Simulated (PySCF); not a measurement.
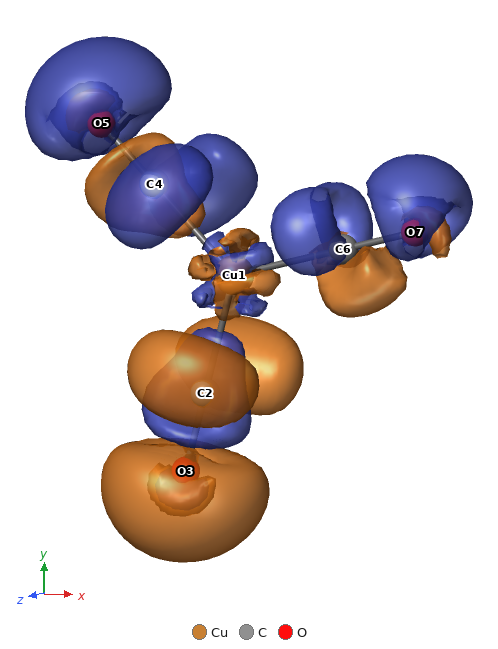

Figure 1: Cu(CO)3 (C₃CuO₃, doublet). Change of the electron density in a uniform field of 0.26 V/Å, surfaces at ±0.002 e/Å³ (orange: gain, blue: loss).

Computed with PySCF, B3LYP/def2-TZVP, geometry: GFN2-xTB. This is a single-reference result, which may miss multireference character in this system. No frequency check shows the geometry to be a minimum. A basis without diffuse functions makes polarisabilities too small. The stability of the open-shell solution wasn't checked. GFN2-xTB bond lengths at metals and heavier atoms can be off by up to 0.1 Å and shapes distorted, which carries into these values. GFN2-xTB doesn't know the spin state, so this open-shell geometry is rough.

Question: Along which Cartesian direction does the field point?

Answer: Along +y: electrons gather on the −y side, against the field.

Question: How large is the response?

Answer: The induced dipole is 1.29 D (along the field); α along this axis, from the fields in both directions, is 100 bohr³ (14.8 Å³).

Question: Which atoms gain and lose the most charge?

Answer: Electrons gather most on O3 (Hirshfeld charge changes by −0.033 e) and leave O5 most (+0.023 e); 0.089 electrons are displaced in all.

Run time: 3.9 min on 1 thread of Arm Neoverse V2 (shared host), peak memory 1.2 GiB.
